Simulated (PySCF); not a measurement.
**C$_{3}$H$_{8}$OP$_{2}$: geometry relaxation**

- system: C$_{3}$H$_{8}$OP$_{2}$
- method: CAM-B3LYP/def2-SV(P) geometry optimisation, gas phase (PySCF 2.14.0)

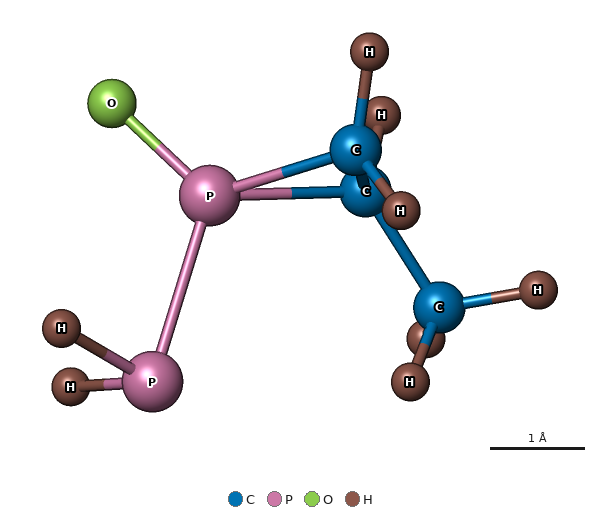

Figure 1. The input geometry (ball-and-stick view, seen at a tilt).

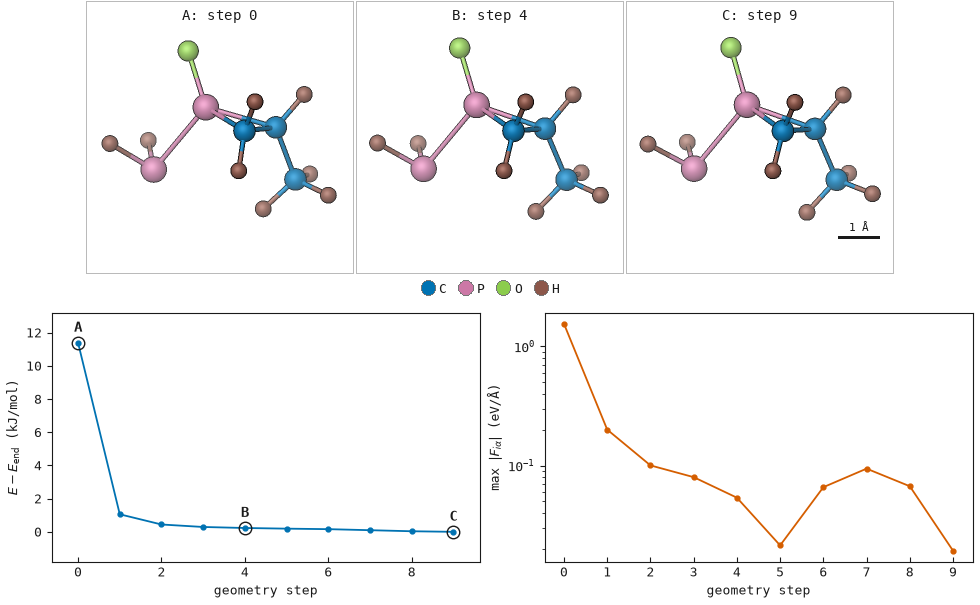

Figure 2. Frames of the relaxation (ball-and-stick view, seen at a tilt) above the curves, on which the letters mark them (steps are counted from 0).

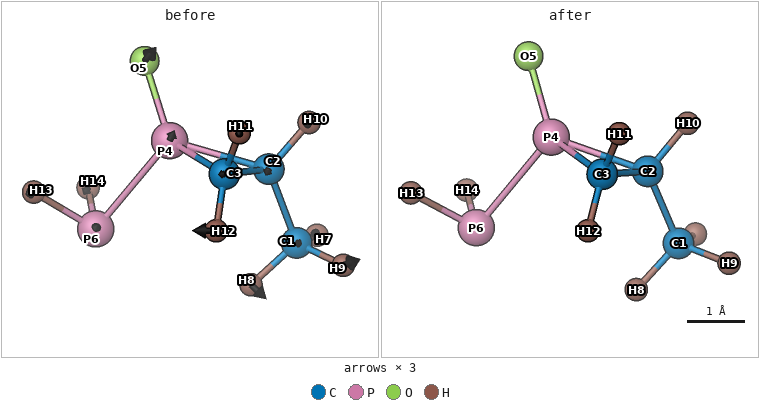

Figure 3. Before (left) and after (right) the relaxation, at one scale (ball-and-stick view, seen at a tilt). The black arrows give the displacements, magnified 3 times. H12 moves most after the best rigid fit: 0.15 Å. By element the largest moves are H 0.15 Å, O 0.13 Å, P 0.07 Å, C 0.05 Å. Among the contacts that change: P6–H13 1.395 → 1.426 Å, P4–P6 2.175 → 2.205 Å, P4–O5 1.475 → 1.492 Å, C2–P4 1.819 → 1.803 Å. Among the angles that change: P4–C2–H10 114.6° → 110.0°, C1–C2–P4 122.4° → 126.8°, C3–P4–O5 121.7° → 125.6°. After 9 geometry steps the energy has fallen by 11.4 kJ/mol. Largest force component: 1.5 eV/Å at the start, 0.019 eV/Å at the end. (Atoms are counted from 1 in the order of the input.)

The input and output of the run follow.

The input:
```
{"job": {"xc": "CAM-B3LYP", "basis": "def2-SV(P)", "grid": 1, "kind": "geom"}, "charge": 0, "multiplicity": 1}
C     -1.278601    -1.234884     0.224176
C     -0.774485     0.105883     0.679911
C     -0.695249     1.222789    -0.399820
P      0.900363     0.699728     0.290994
O      1.680847     1.575152     1.185435
P      1.977691    -0.613650    -1.067377
H     -1.115893    -1.993610     0.987711
H     -0.761934    -1.541445    -0.685421
H     -2.346934    -1.184399     0.012037
H     -1.160656     0.438006     1.639016
H     -1.066426     2.197784    -0.113734
H     -0.986319     0.922543    -1.395801
H      2.840748     0.439853    -1.369749
H      2.786170    -1.034223    -0.009545
```

The first line tells a small driver script what to run in PySCF; the rest is the geometry in Å.

Command:
```bash
OMP_NUM_THREADS=1 python <driver script> task.json out
```

Log:
```
step   0  E = -876.55803439  max force = 0.030093
step   1  E = -876.56197068  max force = 0.003898
step   2  E = -876.56220489  max force = 0.001953
step   3  E = -876.56226196  max force = 0.001555
step   4  E = -876.56228515  max force = 0.001047
step   5  E = -876.56230026  max force = 0.000416
step   6  E = -876.56231200  max force = 0.001282
step   7  E = -876.56233586  max force = 0.001834
step   8  E = -876.56236004  max force = 0.001305
step   9  E = -876.56237329  max force = 0.000376
optimisation converged
```

Trajectory as extended XYZ (Å, eV, eV/Å), 10 frames, from step=0 to step=9:
```
14
Properties=species:S:1:pos:R:3:forces:R:3 step=0 energy=-23852.35904
C    -1.2786   -1.2349    0.2242    0.1198   0.2610   0.1910
C    -0.7745    0.1059    0.6799    0.4481  -0.0374  -0.6410
C    -0.6953    1.2228   -0.3998    0.5093  -0.5587   0.3790
P     0.9004    0.6997    0.2910   -1.5475   0.1711  -0.1360
O     1.6808    1.5752    1.1854    0.8327   0.5623   0.6968
P     1.9777   -0.6137   -1.0674   -0.6016  -0.4642  -0.4606
H    -1.1159   -1.9936    0.9877    0.0599  -0.3998   0.3052
H    -0.7619   -1.5414   -0.6854    0.0763  -0.2522  -0.3729
H    -2.3469   -1.1844    0.0120   -0.4868  -0.0369  -0.1278
H    -1.1607    0.4380    1.6390   -0.0075   0.1718   0.3999
H    -1.0664    2.1978   -0.1137   -0.0584   0.5261   0.1580
H    -0.9863    0.9225   -1.3958   -0.1777  -0.1241  -0.6016
H     2.8407    0.4399   -1.3698    0.4245   0.5291  -0.2836
H     2.7862   -1.0342   -0.0095    0.4089  -0.3481   0.4936
14
Properties=species:S:1:pos:R:3:forces:R:3 step=1 energy=-23852.46615
C    -0.8024   -1.3970    0.5207   -0.0087  -0.0910  -0.0202
C    -0.2991   -0.0292    0.9151   -0.0514   0.1505   0.0844
C    -0.3092    1.1067   -0.1464   -0.0213   0.1732  -0.0651
P     1.3074    0.7053    0.5282    0.0219  -0.2004   0.1698
O     2.0987    1.5646    1.4599   -0.0490  -0.0097  -0.1268
P     2.3863   -0.6064   -0.8774    0.1831   0.1291   0.0867
H    -0.5988   -2.1472    1.3035    0.0063   0.0232   0.0015
H    -0.3377   -1.7509   -0.4153   -0.0023   0.0121   0.0168
H    -1.8950   -1.3680    0.3513    0.0304  -0.0074   0.0399
H    -0.6515    0.3142    1.9010    0.0186  -0.0337  -0.0929
H    -0.7336    2.0737    0.1583   -0.0264  -0.0866  -0.0027
H    -0.5719    0.8170   -1.1732    0.0401   0.0279   0.0294
H     3.2748    0.4586   -1.2355   -0.0661  -0.1228   0.0026
H     3.2422   -1.0829    0.1691   -0.0751   0.0355  -0.1235
14
Properties=species:S:1:pos:R:3:forces:R:3 step=2 energy=-23852.47253
C    -0.7934   -1.3952    0.5270   -0.0336  -0.0281   0.0225
C    -0.3101   -0.0183    0.9200    0.0153   0.0166  -0.0564
C    -0.3068    1.1176   -0.1439   -0.0014   0.0197  -0.0620
P     1.3041    0.6966    0.5384   -0.0004   0.0127   0.1004
O     2.1055    1.5591    1.4563    0.0009  -0.0113  -0.0369
P     2.3715   -0.6085   -0.8830    0.0267   0.0159  -0.0062
H    -0.5865   -2.1356    1.3176    0.0103   0.0064   0.0074
H    -0.3146   -1.7483   -0.4016   -0.0113   0.0106   0.0072
H    -1.8841   -1.3824    0.3505   -0.0021  -0.0094   0.0207
H    -0.6705    0.3260    1.8994    0.0018  -0.0093  -0.0070
H    -0.7460    2.0774    0.1555    0.0201  -0.0093   0.0271
H    -0.5573    0.8295   -1.1727    0.0020  -0.0062  -0.0049
H     3.2665    0.4406   -1.2478   -0.0229   0.0007  -0.0016
H     3.2319   -1.0999    0.1436   -0.0052  -0.0090  -0.0102
14
Properties=species:S:1:pos:R:3:forces:R:3 step=3 energy=-23852.47408
C    -0.8056   -1.3967    0.5395    0.0303   0.0006   0.0358
C    -0.3093   -0.0192    0.9186   -0.0124  -0.0028  -0.0800
C    -0.2968    1.1138   -0.1502    0.0133  -0.0030   0.0091
P     1.3087    0.6906    0.5436    0.0028  -0.0155  -0.0338
O     2.1133    1.5575    1.4531   -0.0005  -0.0100   0.0206
P     2.3725   -0.6001   -0.8938   -0.0453  -0.0274  -0.0100
H    -0.5962   -2.1294    1.3365    0.0108  -0.0045   0.0020
H    -0.3355   -1.7605   -0.3888   -0.0044   0.0015  -0.0085
H    -1.8975   -1.3803    0.3730   -0.0064   0.0092   0.0139
H    -0.6695    0.3302    1.8949   -0.0146   0.0297   0.0263
H    -0.7311    2.0749    0.1494   -0.0122   0.0143   0.0158
H    -0.5423    0.8258   -1.1801   -0.0008  -0.0069  -0.0041
H     3.2592    0.4541   -1.2549    0.0094   0.0356  -0.0077
H     3.2401   -1.1018    0.1186    0.0301  -0.0207   0.0206
14
Properties=species:S:1:pos:R:3:forces:R:3 step=4 energy=-23852.47471
C    -0.8093   -1.3945    0.5521    0.0189   0.0156   0.0275
C    -0.3095   -0.0147    0.9173   -0.0056  -0.0182  -0.0538
C    -0.2926    1.1153   -0.1550    0.0046  -0.0173   0.0181
P     1.3112    0.6844    0.5390   -0.0049  -0.0053  -0.0154
O     2.1196    1.5474    1.4484    0.0175   0.0048   0.0248
P     2.3689   -0.6042   -0.9045   -0.0418  -0.0247  -0.0131
H    -0.5916   -2.1208    1.3530    0.0089  -0.0035  -0.0028
H    -0.3478   -1.7646   -0.3780   -0.0066  -0.0011  -0.0104
H    -1.9028   -1.3785    0.3974   -0.0066   0.0001   0.0063
H    -0.6666    0.3419    1.8927   -0.0034   0.0259   0.0136
H    -0.7242    2.0773    0.1467   -0.0029   0.0128  -0.0020
H    -0.5389    0.8274   -1.1847   -0.0071  -0.0050  -0.0001
H     3.2499    0.4561   -1.2637    0.0131   0.0165  -0.0076
H     3.2439   -1.1138    0.0988    0.0158  -0.0005   0.0148
14
Properties=species:S:1:pos:R:3:forces:R:3 step=5 energy=-23852.47512
C    -0.8137   -1.3884    0.5735   -0.0002   0.0164   0.0036
C    -0.3070   -0.0064    0.9178   -0.0062  -0.0171   0.0140
C    -0.2871    1.1171   -0.1603   -0.0018  -0.0144   0.0214
P     1.3166    0.6765    0.5302    0.0031   0.0146  -0.0123
O     2.1359    1.5349    1.4345    0.0119   0.0045   0.0119
P     2.3563   -0.6174   -0.9210   -0.0050  -0.0086   0.0006
H    -0.5791   -2.1078    1.3758    0.0052  -0.0019  -0.0043
H    -0.3709   -1.7659   -0.3631   -0.0082   0.0016  -0.0024
H    -1.9103   -1.3737    0.4412   -0.0010  -0.0050   0.0035
H    -0.6553    0.3628    1.8927    0.0053   0.0055  -0.0083
H    -0.7115    2.0827    0.1414    0.0025   0.0014  -0.0188
H    -0.5399    0.8260   -1.1878   -0.0046   0.0031   0.0022
H     3.2323    0.4461   -1.2884    0.0029  -0.0140  -0.0062
H     3.2438   -1.1280    0.0727   -0.0039   0.0141  -0.0049
14
Properties=species:S:1:pos:R:3:forces:R:3 step=6 energy=-23852.47544
C    -0.8197   -1.3782    0.6023   -0.0136   0.0083  -0.0242
C    -0.3006    0.0045    0.9217   -0.0032  -0.0054   0.0659
C    -0.2823    1.1189   -0.1650   -0.0009  -0.0126   0.0180
P     1.3246    0.6693    0.5147    0.0103   0.0265  -0.0043
O     2.1593    1.5238    1.4089   -0.0012   0.0023  -0.0060
P     2.3392   -0.6401   -0.9400    0.0198   0.0036   0.0074
H    -0.5607   -2.0930    1.4013    0.0014  -0.0001  -0.0020
H    -0.4065   -1.7619   -0.3454   -0.0050   0.0018   0.0039
H    -1.9200   -1.3635    0.5035    0.0033  -0.0043   0.0036
H    -0.6335    0.3885    1.8968    0.0084  -0.0110  -0.0175
H    -0.6971    2.0896    0.1346    0.0067  -0.0039  -0.0252
H    -0.5472    0.8225   -1.1879    0.0001   0.0057   0.0011
H     3.2110    0.4199   -1.3302   -0.0071  -0.0278  -0.0066
H     3.2436   -1.1418    0.0441   -0.0189   0.0171  -0.0141
14
Properties=species:S:1:pos:R:3:forces:R:3 step=7 energy=-23852.47609
C    -0.8259   -1.3617    0.6431   -0.0213  -0.0039  -0.0446
C    -0.2887    0.0203    0.9314    0.0070   0.0126   0.0943
C    -0.2769    1.1205   -0.1689    0.0002  -0.0047   0.0068
P     1.3363    0.6622    0.4911    0.0148   0.0253  -0.0064
O     2.1939    1.5150    1.3654   -0.0162   0.0008  -0.0170
P     2.3108   -0.6768   -0.9640    0.0314   0.0125   0.0130
H    -0.5332   -2.0739    1.4327   -0.0034   0.0017   0.0025
H    -0.4563   -1.7510   -0.3204    0.0006   0.0018   0.0102
H    -1.9294   -1.3450    0.5928    0.0054  -0.0016   0.0029
H    -0.5981    0.4228    1.9070    0.0040  -0.0230  -0.0185
H    -0.6777    2.0994    0.1231    0.0075  -0.0064  -0.0198
H    -0.5601    0.8143   -1.1839    0.0039   0.0036   0.0003
H     3.1766    0.3713   -1.3984   -0.0125  -0.0280  -0.0053
H     3.2388   -1.1587    0.0081   -0.0214   0.0092  -0.0184
14
Properties=species:S:1:pos:R:3:forces:R:3 step=8 energy=-23852.47675
C    -0.8278   -1.3501    0.6681   -0.0151  -0.0080  -0.0363
C    -0.2789    0.0304    0.9414    0.0126   0.0173   0.0671
C    -0.2750    1.1207   -0.1688    0.0001   0.0029  -0.0057
P     1.3438    0.6610    0.4751    0.0131   0.0079  -0.0066
O     2.2152    1.5166    1.3327   -0.0172   0.0016  -0.0140
P     2.2906   -0.7026   -0.9758    0.0195   0.0112   0.0091
H    -0.5167   -2.0636    1.4494   -0.0050   0.0023   0.0053
H    -0.4845   -1.7402   -0.3046    0.0043   0.0002   0.0089
H    -1.9321   -1.3304    0.6464    0.0033   0.0016   0.0011
H    -0.5732    0.4419    1.9176   -0.0017  -0.0185  -0.0088
H    -0.6672    2.1052    0.1152    0.0055  -0.0037  -0.0063
H    -0.5706    0.8060   -1.1777    0.0022  -0.0011   0.0006
H     3.1522    0.3320   -1.4477   -0.0097  -0.0134  -0.0032
H     3.2344   -1.1681   -0.0119   -0.0118  -0.0004  -0.0113
14
Properties=species:S:1:pos:R:3:forces:R:3 step=9 energy=-23852.47711
C    -0.8270   -1.3452    0.6761   -0.0039  -0.0042  -0.0123
C    -0.2738    0.0342    0.9485    0.0107   0.0100   0.0193
C    -0.2748    1.1199   -0.1666   -0.0014   0.0061  -0.0106
P     1.3470    0.6627    0.4694    0.0058  -0.0078  -0.0059
O     2.2226    1.5231    1.3176   -0.0085   0.0015  -0.0052
P     2.2814   -0.7131   -0.9783    0.0014   0.0033   0.0027
H    -0.5141   -2.0606    1.4551   -0.0043   0.0020   0.0049
H    -0.4891   -1.7347   -0.2984    0.0044  -0.0012   0.0044
H    -1.9313   -1.3227    0.6602    0.0003   0.0029  -0.0015
H    -0.5639    0.4466    1.9250   -0.0033  -0.0067   0.0015
H    -0.6637    2.1070    0.1120    0.0024   0.0002   0.0044
H    -0.5755    0.8000   -1.1723   -0.0016  -0.0030   0.0016
H     3.1407    0.3132   -1.4700   -0.0025   0.0014  -0.0012
H     3.2318   -1.1718   -0.0189    0.0006  -0.0048  -0.0022
```

Summary:

- outcome: converged
- total energy: −876.562373 hartree
- dipole moment: 3.21 D
- point group: C1
- hardware: 1 CPU thread, shared host
- wall time: 69 s
- peak memory: 0.55 GiB

Hardware used: one thread of Arm Neoverse V1. The machine was shared with other jobs.
